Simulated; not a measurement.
# Electron bands of 1T-HfO₂ monolayer in an electric field

1T-HfO₂ monolayer; a = 3.242 Å in the plane. A PBE calculation by the program (a plane-wave cutoff of 420 eV and 18 × 18 × 1 k-points). The field stands at right angles to the layer. Each panel has its zero at its own valence-band top.

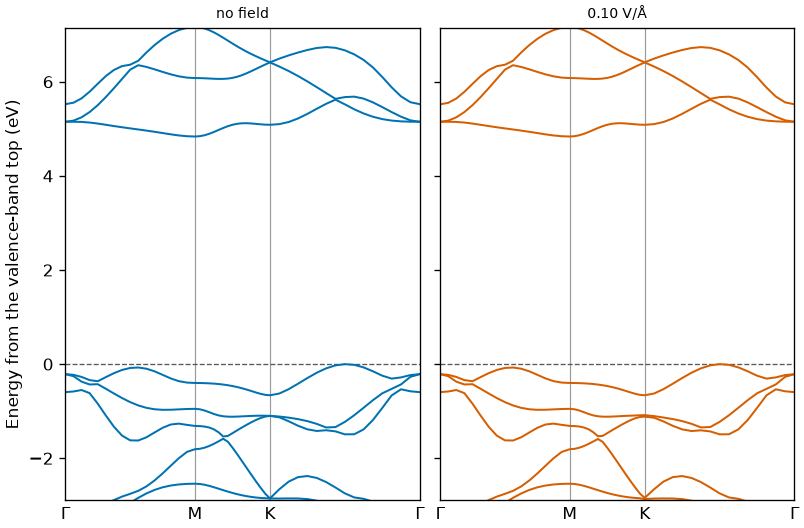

```
   field  gap on the path (eV)  smallest vertical gap (eV)                                     valence top  conduction bottom
no field                  4.84                        5.06  between K and Γ (about 50 % of the way from K)                  M
0.10 V/Å                  4.84                        5.06  between K and Γ (about 50 % of the way from K)                  M
```

The gap on this path changes by less than 0.01 eV. Gaps from PBE tend to fall short of measured ones, often by a third or more. Spin–orbit coupling is left out.

Run times and hardware (PBE-D3(BJ), HfO2, 3 atoms, k-mesh 18×18×1, cutoff 420 eV), all on 2 threads of AMD EPYC 7R43 (Zen 3), shared host:

| run | wall time |
| --- | --- |
| SCF, bands and DOS | 41 s |
| SCF and bands | 25 s |
